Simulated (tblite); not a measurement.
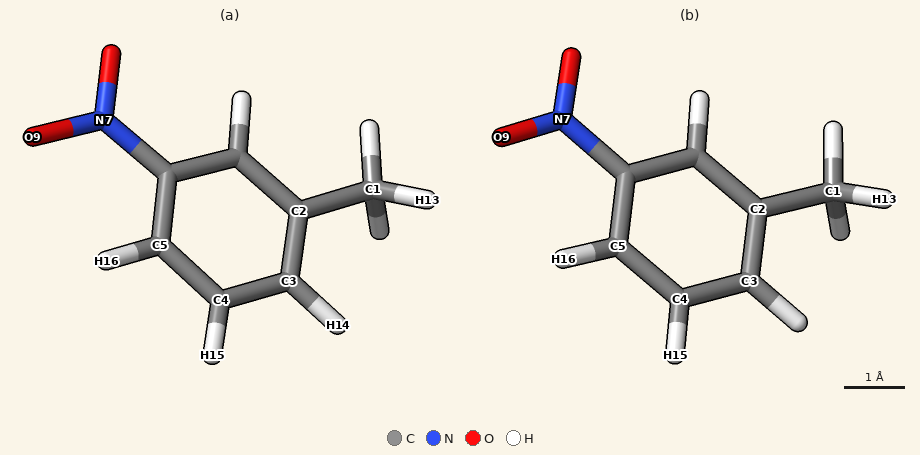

The structure of C7H7NO2 before (left) and after (right) a relaxation, at one scale.

A stick model, seen at a tilt.

These are results of GFN2-xTB geometry optimisation, gas phase in tblite 0.8.0, not measurements. 

Describe what moved and what it gained.

Answer. After 31 geometry steps the energy has fallen by 1.040 eV. An O atom moves most after the best rigid fit: 0.16 Å. Largest moves by element: O 0.16 Å, H 0.08 Å, C 0.05 Å, N 0.03 Å. Near-neighbour distances that change, for instance: N–O 1.394 → 1.213 Å, N–O 1.268 → 1.213 Å, C–H 1.131 → 1.090 Å, C–H 1.107 → 1.080 Å. Bond angles that change, for instance: H–C–H 114.4° → 108.9°, C–C–H 116.4° → 121.8°, O–N–O 119.9° → 124.5°.
